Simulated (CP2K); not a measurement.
# B2H3F (SMILES BBF) at PM6

Aim: the vertical singlet–triplet gap of B2H3F at PM6, from 2 runs. 

The calculation is run with CP2K 2026.2.

4 further runs of the same task are left out: 1 that didn't finish, 3 set aside as unsound or not needed.

### 1 The molecule

B2H3F has 6 atoms, charge 0, and is taken as a singlet. SMILES: `BBF`. Geometry: relaxed at GFN2-xTB.

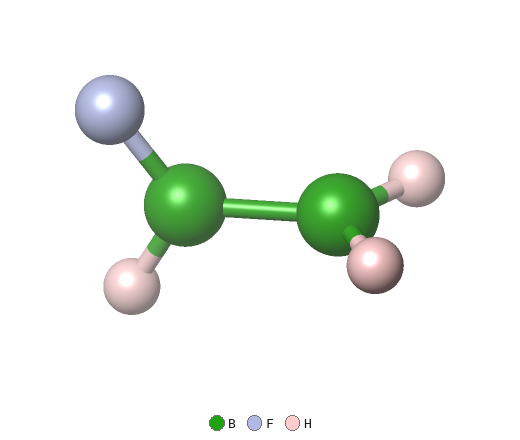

The structure, seen from a chosen angle (boron green, fluorine light blue, hydrogen pink).

### 2 A single-point energy at PM6

File run.inp:

```
&GLOBAL
 PROJECT run
 RUN_TYPE ENERGY
 PRINT_LEVEL MEDIUM
&END GLOBAL

&FORCE_EVAL
 METHOD QS
 &DFT
  &QS
   METHOD PM6
   EPS_DEFAULT 1.0E-10
   &SE
    &COULOMB
     CUTOFF [angstrom] 50
     RC_RANGE [angstrom] 0
    &END COULOMB
    &EXCHANGE
     CUTOFF [angstrom] 50
     RC_RANGE [angstrom] 0
    &END EXCHANGE
   &END SE
  &END QS
  &POISSON
   PERIODIC NONE
   POISSON_SOLVER ANALYTIC
  &END POISSON
  &SCF
   SCF_GUESS ATOMIC
   EPS_SCF 1.0E-07
   MAX_SCF 150
   ADDED_MOS 4
   &DIAGONALIZATION
    ALGORITHM STANDARD
   &END DIAGONALIZATION
   &MIXING
    METHOD DIRECT_P_MIXING
    ALPHA 0.4
   &END MIXING
  &END SCF
  &PRINT
   &MOMENTS
    PERIODIC F
    REFERENCE COM
    MAX_MOMENT 1
   &END MOMENTS
   &MO ON
    ENERGIES T
    OCCUPATION_NUMBERS T
    NDIGITS 6
    &EACH
     QS_SCF 0
    &END EACH
    ADD_LAST NUMERIC
   &END MO
   &HIRSHFELD OFF
   &END HIRSHFELD
  &END PRINT
 &END DFT
 &SUBSYS
  &CELL
   ABC 14.8 14 15.1
   PERIODIC NONE
  &END CELL
  &COORD
   UNIT bohr
   B     -0.7817041     0.4188200    -1.3337687
   B      0.7391097    -0.3856742     1.2613922
   F      2.4587038     1.0124019     2.4216462
   H     -0.0560871    -0.1330367    -3.3497096
   H     -2.7434477     1.4408973    -1.2815178
   H      0.3834254    -2.3534271     2.2819766
  &END COORD
  &TOPOLOGY
   &CENTER_COORDINATES
   &END CENTER_COORDINATES
  &END TOPOLOGY
 &END SUBSYS
&END FORCE_EVAL
```

On the command line:

```console
$ OMP_NUM_THREADS=1 cp2k.psmp -i run.inp -o run.out
```

The program printed:

```text
CP2K| version string:                                       CP2K version 2026.2
[...]
 GLOBAL| Method name                                                        CP2K
[...]
 GLOBAL| Run type                                                         ENERGY
[...]
                             - Atoms:                                          6
[...]
                             - Spherical basis functions:                     15
[...]
 Number of electrons:                                                         16
[...]
     1 P_Mix/Diag. 0.40E+00    0.0     0.69578097       -19.7113577935 -1.97E+01
[...]
    22 DIIS/Diag.  0.25E-07    0.0     0.00000002       -22.8560265166 -2.13E-14
  *** SCF run converged in    22 steps ***
  Core-core repulsion energy [eV]:                            556.18861260690528
  Core Hamiltonian energy [eV]:                             -1004.73467448921156
  Two-electron integral energy [eV]:                         -346.79609819295592
  Electronic energy [eV]:                                   -1178.13272358568952
  Total energy [eV]:                                         -621.94411097878424
  Atomic reference energy [eV]:                               620.33805996251317
  Heat of formation [kcal/mol]:                               -37.03641921557796
[...]
 SE_DIPOLE| Moment [Debye]          0.94495790       0.62201453       0.74314742
 SE_DIPOLE| Derivative [a.u.]       0.00000000       0.00000000       0.00000000
 ENERGY| Total FORCE_EVAL ( QS ) energy [hartree]            -22.856026516598249
[...]
```

Wall time 0.42 s (1 thread of Arm Neoverse N1, shared host); peak memory 0.14 GiB.

### 3 The triplet at the same level

File molecule.inp:

```
&GLOBAL
 PROJECT_NAME molecule
 RUN_TYPE ENERGY
 PRINT_LEVEL MEDIUM
&END GLOBAL
&FORCE_EVAL
 METHOD Quickstep
 &DFT
  MULTIPLICITY 3
  UKS T
  &QS
   METHOD PM6
   EPS_DEFAULT 1.0E-10
   &SE
    &COULOMB
     CUTOFF [angstrom] 50
     RC_RANGE [angstrom] 0
    &END COULOMB
    &EXCHANGE
     CUTOFF [angstrom] 50
     RC_RANGE [angstrom] 0
    &END EXCHANGE
   &END SE
  &END QS
  &POISSON
   PERIODIC NONE
   POISSON_SOLVER ANALYTIC
  &END POISSON
  &SCF
   SCF_GUESS ATOMIC
   EPS_SCF 1.0E-07
   MAX_SCF 50
   &OT
    MINIMIZER DIIS
    PRECONDITIONER FULL_SINGLE_INVERSE
   &END OT
   &OUTER_SCF
    EPS_SCF 1.0E-07
    MAX_SCF 10
   &END OUTER_SCF
  &END SCF
  &PRINT
   &MOMENTS
    PERIODIC F
    REFERENCE COM
    MAX_MOMENT 1
   &END MOMENTS
   &MO_CUBES
    NLUMO 3
    NHOMO -1
    WRITE_CUBE F
   &END MO_CUBES
   &HIRSHFELD OFF
   &END HIRSHFELD
  &END PRINT
 &END DFT
 &SUBSYS
  &CELL
   ABC 14.8 14 15.1
   PERIODIC NONE
  &END CELL
  &COORD
   UNIT bohr
   B     -0.7817041     0.4188200    -1.3337687
   B      0.7391097    -0.3856742     1.2613922
   F      2.4587038     1.0124019     2.4216462
   H     -0.0560871    -0.1330367    -3.3497096
   H     -2.7434477     1.4408973    -1.2815178
   H      0.3834254    -2.3534271     2.2819766
  &END COORD
  &TOPOLOGY
   &CENTER_COORDINATES
   &END CENTER_COORDINATES
  &END TOPOLOGY
 &END SUBSYS
&END FORCE_EVAL
```

On the command line:

```console
$ OMP_NUM_THREADS=1 cp2k.psmp molecule.inp > molecule.out
```

The program printed:

```text
CP2K| version string:                                       CP2K version 2026.2
[...]
 GLOBAL| Method name                                                        CP2K
[...]
 GLOBAL| Run type                                                         ENERGY
[...]
                             - Atoms:                                          6
[...]
                             - Spherical basis functions:                     15
[...]
 Number of electrons:                                                          9
[...]
     1 OT DIIS     0.80E-01    0.0     0.19344730       -20.3703646706 -2.04E+01
[...]
     7 OT DIIS     0.80E-01    0.0     0.00000008       -22.7416803533 -3.56E-12
  *** SCF run converged in     7 steps ***
  Core-core repulsion energy [eV]:                            556.18861260690528
  Core Hamiltonian energy [eV]:                             -1005.63103565436154
  Two-electron integral energy [eV]:                         -338.78034117640487
  Electronic energy [eV]:                                   -1175.02120624256395
  Total energy [eV]:                                         -618.83259363565867
  Atomic reference energy [eV]:                               620.33805996251317
  Heat of formation [kcal/mol]:                                34.71688099035361
[...]
 SE_DIPOLE| Moment [Debye]         -0.62593658       1.57571409      -2.03830149
 SE_DIPOLE| Derivative [a.u.]       0.00000000       0.00000000       0.00000000
 *** WARNING in qs_scf_post_se.F:140 :: Printing of MO cube files not ***
 *** implemented for Semi-Empirical method.                           ***
 ENERGY| Total FORCE_EVAL ( QS ) energy [hartree]            -22.741680353259852
[...]
```

Run time: 2.6 s. Hardware: 1 thread of Arm Neoverse N1, shared host; peak memory 0.14 GiB.

### 4 Results

Level: PM6.

| quantity | value |
| --- | --- |
| singlet: total energy | -22.85603 Eh |
| singlet: dipole moment | 1.35 D |
| singlet: HOMO energy | -10.13 eV |
| singlet: LUMO energy | -0.65 eV |
| singlet: HOMO–LUMO gap | 9.48 eV |
| singlet: heat of formation | -37.0 kcal/mol |
| triplet: total energy | -22.74168 Eh |
| triplet: dipole moment | 2.65 D |
| triplet: heat of formation | 34.7 kcal/mol |
| vertical energy of the triplet above the singlet | 3.112 eV |

At this shape the triplet lies 3.11 eV (300 kJ/mol) above the singlet.
